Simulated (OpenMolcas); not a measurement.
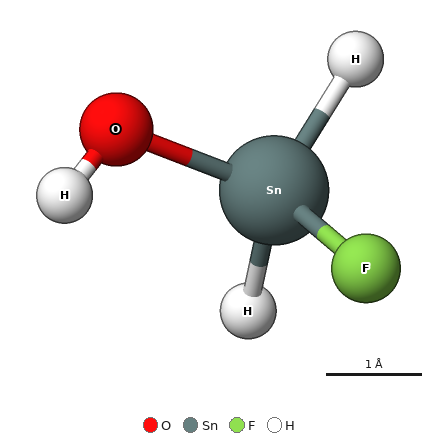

Fig. 1: The input geometry (ball-and-stick view, seen at a tilt). Sticks mark near contacts. Bond lengths as drawn: F–Sn 1.92 Å, H–O 0.96 Å, H–Sn 1.69 to 1.70 Å and O–Sn 1.95 Å.

Run report: SnH3OF, single-point calculation (part 1 of 3)

The run: single-point calculation of SnH3OF, SMILES [OH][SnH2][F]. Method and program: ACPF/LANL2DZ, RHF (OpenMolcas 26.06).

The geometry comes from this level: PBE0-D4/def2-TZVP.

**Input file**
```
>>> EXPORT MOLCAS_PRINT=2
&GATEWAY
COORD
6
bohr
O     -2.67282863    -0.62927880    -0.80313360
Sn     0.57126421     0.48358092     0.53611530
F      2.66281308    -2.48517883     0.57088626
H     -2.58627917    -1.29578520    -2.48820239
H      2.07132881     2.48895828    -1.47795480
H      0.03307021     1.31657219     3.57517286
BASIS = LANL2DZ
GROUP = NoSym
&SEWARD
&SCF
FERMI = 4
PRORBITALS = 0
&MOTRA
FROZEN = 2
&GUGA
ELECTRONS = 20
SPIN = 1
INACTIVE = 10
ACTIVE = 0
CIALL = 1
&CPF
ACPF
```

Command:
```bash
export MOLCAS_MEM=1860
pymolcas mol.inp > mol.log
```

**Log**
```
--- Start Module: gateway ---

                                              &GATEWAY

                       available to each process: 1.9 GB of memory, 1 thread

++    Symmetry information:
      ---------------------

                    Character Table for C1

                             E
                    a        1  x, y, xy, Rz, z, xz, Ry, yz, Rx, I
--

++    Basis set information:
      ----------------------

      Basis set label: O.LANL2DZ.........

      Electronic valence basis set:
      ------------------
      Associated Effective Charge   8.000000 au
      Associated Actual Charge      8.000000 au
      Nuclear Model: Point charge

      Shell  nPrim  nBasis  Cartesian Spherical Contaminant
         s       9       3        X
         p       5       2        X

      Basis set label: SN.LANL2DZ....ECP.....

      Electronic valence basis set:
      ------------------
      Associated Effective Charge   4.000000 au
      Associated Actual Charge     50.000000 au
      Nuclear Model: Point charge

      Shell  nPrim  nBasis  Cartesian Spherical Contaminant
         s       3       2        X
         p       3       2        X

      Pseudo Potential specification:
      =======================================

      Number of Core Electrons:  46

      Potential  nTerms
           H       5
         s-H       5
         p-H       5
         d-H       5

      Effective Core Potential specification:
      =======================================

      Basis set label: F.LANL2DZ.........

      Electronic valence basis set:
      ------------------
      Associated Effective Charge   9.000000 au
      Associated Actual Charge      9.000000 au
      Nuclear Model: Point charge

      Shell  nPrim  nBasis  Cartesian Spherical Contaminant
         s       9       3        X
         p       5       2        X

      Basis set label: H.LANL2DZ.........

      Electronic valence basis set:
      ------------------
      Associated Effective Charge   1.000000 au
      Associated Actual Charge      1.000000 au
      Nuclear Model: Point charge

      Shell  nPrim  nBasis  Cartesian Spherical Contaminant
         s       4       2        X
--

++    Molecular structure info:
      -------------------------

                    ************************************************
                    **** Cartesian Coordinates / bohr, angstrom ****
                    ************************************************

     Center  Label                x              y              z                     x              y              z
        1      O1              -2.672829      -0.629279      -0.803134             -1.414400      -0.333000      -0.425000
        2      SN2              0.571264       0.483581       0.536115              0.302300       0.255900       0.283700
        3      F3               2.662813      -2.485179       0.570886              1.409100      -1.315100       0.302100
        4      H4              -2.586279      -1.295785      -2.488202             -1.368600      -0.685700      -1.316700
        5      H5               2.071329       2.488958      -1.477955              1.096100       1.317100      -0.782100
        6      H6               0.033070       1.316572       3.575173              0.017500       0.696700       1.891900

                    ***************************************
                    *    InterNuclear Distances / bohr    *
                    ***************************************

               1 O1            2 SN2           3 F3            4 H4            5 H5            6 H6
    1 O1       0.000000
    2 SN2      3.681872        0.000000
    3 F3       5.813894        3.631710        0.000000
    4 H4       1.814161        4.720458        6.190771        0.000000
    5 H5       5.717151        3.213753        5.411991        6.085901        0.000000
    6 H6       5.502526        3.196779        5.513129        7.102811        5.573427        0.000000

                    *******************************************
                    *    InterNuclear Distances / angstrom    *
                    *******************************************

               1 O1            2 SN2           3 F3            4 H4            5 H5            6 H6
    1 O1       0.000000
    2 SN2      1.948363        0.000000
    3 F3       3.076580        1.921818        0.000000
    4 H4       0.960012        2.497959        3.276015        0.000000
    5 H5       3.025386        1.700645        2.863902        3.220520        0.000000
    6 H6       2.911811        1.691663        2.917422        3.758646        2.949330        0.000000
--

            Nuclear Potential Energy             46.82799967 au

--- Stop Module: gateway /rc=_RC_ALL_IS_WELL_ ---

--- Start Module: seward ---

                                              &SEWARD

                       available to each process: 1.9 GB of memory, 1 thread

               SEWARD will generate:
                  Multipole Moment integrals up to order  2
                  Kinetic Energy integrals
                  Nuclear Attraction integrals (point charge)
                  One-Electron Hamiltonian integrals modified with ECP contributions
                  Velocity integrals
                  Pseudo Potential integrals
                  Orbital angular momentum around (  0.4803   0.0205   0.3919 )
                  Velocity quadrupole around (  0.4803   0.0205   0.3919 )
                  Two-Electron Repulsion integrals

                   Integrals are discarded if absolute value <: 1.00E-14
                   Integral cutoff threshold is set to       <: 1.00E-16

            Nuclear Potential Energy             46.82799967 au

      Basis set specifications :
      Symmetry species         a
      Basis functions           32

--- Stop Module: seward /rc=_RC_ALL_IS_WELL_ ---

--- Start Module: scf ---

                                                &SCF

                       available to each process: 1.9 GB of memory, 1 thread

++    Input section:
      --------------

      Header of the integral files:

      Cartesian coordinates in angstrom:
      -----------------------------------------------------
      No.  Label        X            Y            Z
      -----------------------------------------------------
       1   O1        -1.41440000  -0.33300000  -0.42500000
       2   SN2        0.30230000   0.25590000   0.28370000
       3   F3         1.40910000  -1.31510000   0.30210000
       4   H4        -1.36860000  -0.68570000  -1.31670000
       5   H5         1.09610000   1.31710000  -0.78210000
       6   H6         0.01750000   0.69670000   1.89190000
      -----------------------------------------------------
      Nuclear repulsion energy =   46.82799967
--

++    Orbital specifications:
      -----------------------

      Symmetry species               1
                                     a
      Frozen orbitals                0
      Aufbau                        12
      Start temperature = 1.000
      End temperature   = 0.060
      Temperature Factor= 0.730
      Deleted orbitals               0
      Total number of orbitals      32
      Number of basis functions     32
--

      Molecular charge                           0.000

++    Optimization specifications:
      ----------------------------

      SCF Algorithm: Conventional
      Minimized density differences are used
      Number of density matrices in core                 5
      Maximum number of NDDO SCF iterations            400
      Maximum number of HF SCF iterations              400
      Threshold for SCF energy change             1.00E-09
      Threshold for density matrix                1.00E-04
      Threshold for Fock matrix                   1.50E-04
      Threshold for linear dependence             1.00E-09
      Threshold at which DIIS is turned on        1.50E-01
      Maximum depth in the DIIS procedure                5
      Maximum depth in the BFGS Hessian update          30
      Threshold at which QNR/C2DIIS is turned on  7.50E-02
      Threshold for Norm(delta) (QNR/C2DIIS)      1.00E-03
      All orbitals punched on: SCFORB
--

      Detected guessorb starting orbitals

++ Convergence information
                                   SCF        iterations: Energy and convergence statistics

Iter     Tot. SCF        One-elec.       Two-elec.     Energy      Max Dij or  Max Fij      DNorm      TNorm      AccCon     Time
         Energy          Energy          Energy        Change      Delta Norm                                                in Sec.
   1  -172.535765403  -328.236321438   108.872556365   0.00E+00    1.48E-01*   2.68E+00*    6.89E+00   5.41E+01   None         0.
   2  -170.801809050  -331.138618849   113.508810129   1.73E+00*   1.48E-01*   9.88E-15     7.96E+00   5.49E+01   EDIIS        0.
   3  -172.807088142  -337.329190933   117.694103121  -2.01E+00*   9.15E-02*   2.22E-01*    1.19E+00   5.58E+01   EDIIS        0.
   4  -174.334448604  -334.029764246   112.867315971  -1.53E+00*   1.81E-01*   2.20E-01*    1.52E+00   5.49E+01   EDIIS        0.
   5  -174.719041529  -338.574890962   117.027849763  -3.85E-01*   9.95E-02*   4.36E-01*    1.46E+00   5.55E+01   EDIIS        0.
   6  -176.443300204  -340.409910594   117.138610720  -1.72E+00*   1.58E-01*   1.65E-01*    1.59E+00   5.58E+01   EDIIS        0.
   7  -177.653541279  -340.839621018   116.358080068  -1.21E+00*   1.21E-01*   2.99E-01*    8.88E-01   5.55E+01   EDIIS        0.
   8  -178.358609595  -343.281879271   118.095270006  -7.05E-01*   1.43E-01*   1.43E-01*    7.98E-01   5.60E+01   EDIIS        0.
   9  -178.890796434  -342.848664338   117.129868234  -5.32E-01*   1.31E-01*   2.75E-01*    6.49E-01   5.57E+01   EDIIS        0.
  10  -179.175963560  -344.235160390   118.231197159  -2.85E-01*   1.48E-01*   1.41E-01*    3.91E-01   5.60E+01   EDIIS        0.
  11  -179.254947063  -343.194566454   117.111619720  -7.90E-02*   6.74E-02*   1.58E-01*    2.11E-01   5.58E+01   EDIIS        0.
  12  -179.325084660  -344.051036288   117.897951958  -7.01E-02*   4.88E-02*   5.50E-02*    8.03E-02   5.60E+01   EDIIS        0.
  13  -179.329016119  -343.554802894   117.397787105  -3.93E-03*   1.45E-02*   2.74E-02*    3.17E-02   5.58E+01   EDIIS        0.

       Fermi aufbau procedure completed!
      nOcc=   12

  14  -179.333406685  -343.825844912   117.664438557  -4.39E-03*   1.80E-03*   3.03E-03*    8.90E-03   5.59E+01   c2DIIS       0.
  15  -179.333595764  -343.771085202   117.609489767  -1.89E-04*   9.85E-04    3.46E-04*    2.51E-03   5.59E+01   QNRc2DIIS    0.
  16  -179.333598088  -343.776858612   117.615260854  -2.32E-06*   1.01E-03*   1.34E-04     7.63E-04   5.59E+01   QNRc2DIIS    0.
  17  -179.333598766  -343.772112293   117.610513856  -6.79E-07*   1.48E-04    8.78E-05     3.64E-04   5.59E+01   QNRc2DIIS    0.
  18  -179.333598817  -343.774096070   117.612497583  -5.02E-08*   3.34E-05    5.63E-06     5.84E-05   5.59E+01   QNRc2DIIS    0.
  19  -179.333598818  -343.774044017   117.612445528  -1.30E-09*   8.74E-06    1.69E-06     2.85E-05   5.59E+01   QNRc2DIIS    0.
  20  -179.333598818  -343.774073706   117.612475218  -3.21E-11    3.31E-06    2.60E-06     1.43E-04   5.59E+01   QNRc2DIIS    0.

       Convergence after  20 Iterations
--

 *****************************************************************************************************************************
 *                                             SCF/KS-DFT Program, Final results                                             *
 *                                                       Final Results                                                       *
 *****************************************************************************************************************************

::    Total SCF energy                               -179.3335988179
      One-electron energy                            -343.7740737062
      Two-electron energy                             117.6124752179
      Nuclear repulsion energy                         46.8279996703
      Kinetic energy (interpolated)                   177.0752264801
      Virial theorem                                    1.0127537453
      Total spin, S(S+1)                                0.0000000000
      Total spin, S                                     0.0000000000
      Max non-diagonal density matrix element           0.0000024793
      Max non-diagonal Fock matrix element              0.0000008606

      No orbitals printed

++    Molecular charges:
      ------------------

      Mulliken charges per centre
      ---------------------------

                O1      SN2     F3      H4      H5      H6
      Total    8.9965  2.3634  9.6995  0.5831  1.1878  1.1697

      N-E     -0.9965  1.6366 -0.6995  0.4169 -0.1878 -0.1697

      Total electronic charge=   24.000000

      Total            charge=   -0.000000
--

++    Molecular properties:
      ---------------------

      Charge (e):
                      =   -0.0000
      Dipole Moment (debye):
      Origin of the operator (angstrom)=    0.2542    0.0108    0.2074
                   X=  4.2924E-01               Y=  3.2547E+00               Z= -9.1979E-01           Total=  3.4093E+00
      Quadrupole Moment (debye*angstrom):
      Origin of the operator (angstrom)=    0.2542    0.0108    0.2074
                  XX= -3.6202E+01              XY=  3.6179E+00              XZ=  1.4712E+00              YY= -3.0547E+01
                  YZ=  2.1912E+00              ZZ= -2.3475E+01
      In traceless form (debye*angstrom)
                  XX= -9.1908E+00              XY=  5.4268E+00              XZ=  2.2068E+00              YY= -7.0835E-01
                  YZ=  3.2868E+00              ZZ=  9.8992E+00
--

--- Stop Module: scf /rc=_RC_ALL_IS_WELL_ ---

--- Start Module: motra ---

                                               &MOTRA

                       available to each process: 1.9 GB of memory, 1 thread

      *** WARNING: Default frozen orbitals is overwritten by user input.
      *** Default values:   2

      Header of the integral files:

      Header of MO coefficients source file:
      * SCF orbitals

      Cartesian coordinates in angstrom:
      -----------------------------------------------------
      No.  Label        X            Y            Z
      -----------------------------------------------------
       1   O1        -1.41440000  -0.33300000  -0.42500000
       2   SN2        0.30230000   0.25590000   0.28370000
       3   F3         1.40910000  -1.31510000   0.30210000
       4   H4        -1.36860000  -0.68570000  -1.31670000
       5   H5         1.09610000   1.31710000  -0.78210000
       6   H6         0.01750000   0.69670000   1.89190000
      -----------------------------------------------------
      Nuclear repulsion energy =   46.82799967

      Orbital specifications:
      -----------------------

      Symmetry species:              1
      Number of basis functions:    32
      Frozen orbitals:               2
      Deleted orbitals:              0
      Number of orbitals used:      30

       SYMMETRY  BASIS FUNCTIONS       ORBITALS      INTEGRALS   CPU(SEC)  I/O(SEC)
        1 1 1 1   32  32  32  32    30  30  30  30      108345       0.00      0.00

       TOTAL CPU TIME(SEC)    0.01TOTAL I/O TIME(SEC)    0.01

--- Stop Module: motra /rc=_RC_ALL_IS_WELL_ ---

--- Start Module: guga ---

                                               &GUGA

                       available to each process: 1.9 GB of memory, 1 thread

      ************************************************************************************************************************
      *                                                        Title:                                                        *
      *                                                 (No title was given)                                                 *
      ************************************************************************************************************************

      ALL SINGLE AND DOUBLE REPLACEMENTS

      NUMBER OF ELECTRONS IN CI        20
      TOTAL SPIN QUANTUM NUMBER      0.00

              ORBITALS PER SYMMETRY
                  1
      INACTIVE   10
      ACTIVE      0
      VALENCE     0
      CORE        0
      ONEOCC      0
  Number of vertices                   65                   57

      INTERNAL CONFIGURATIONS (FORMAL)

      NUMBER OF VALENCE STATES               1
      NUMBER OF DOUBLET COUPLED SINGLES     10
      NUMBER OF TRIPLET COUPLED DOUBLES     45
      NUMBER OF SINGLET COUPLED DOUBLES     55

      ONE CLOSED SHELL REFERENCE STATE
      WAVE-FUNCTION SYMMETRY LABEL:  1

      INTERNAL CONFIGURATIONS (REAL)

      NUMBER OF VALENCE STATES               1
      NUMBER OF DOUBLET COUPLED SINGLES     10
      NUMBER OF TRIPLET COUPLED DOUBLES     45
      NUMBER OF SINGLET COUPLED DOUBLES     55

      COEFFICIENTS FOR DIAG     1222
      TIME FOR DIAG                0

      COEFFICIENTS FOR ABCI      210
      MAXIMUM NUMBER OF ELEMENTS    19
      TIME FOR ABCI                0

      COEFFICIENTS FOR IJKL    20945
      TIME FOR IJKL                0

      COEFFICIENTS FOR AIBJ     3220
      DIFFERENT TYPES       45       55      900     1100      405      495      110
      TIME FOR AIBJ                0

      COEFFICIENTS FOR AIJK     6330
      TIME FOR AIJK                0

      COEFFICIENTS FOR IJ        965

      COEFFICIENTS FOR AI        220
      TIME FOR ONEEL               0
--- Stop Module: guga /rc=_RC_ALL_IS_WELL_ ---

--- Start Module: cpf ---

                                                &CPF

                       available to each process: 1.9 GB of memory, 1 thread
```

Time and hardware: the OpenMolcas run behind this (6 atoms in its input) needed 2.1 s on one thread of Arm Neoverse V2. The host was shared with other jobs, which can slow a run.
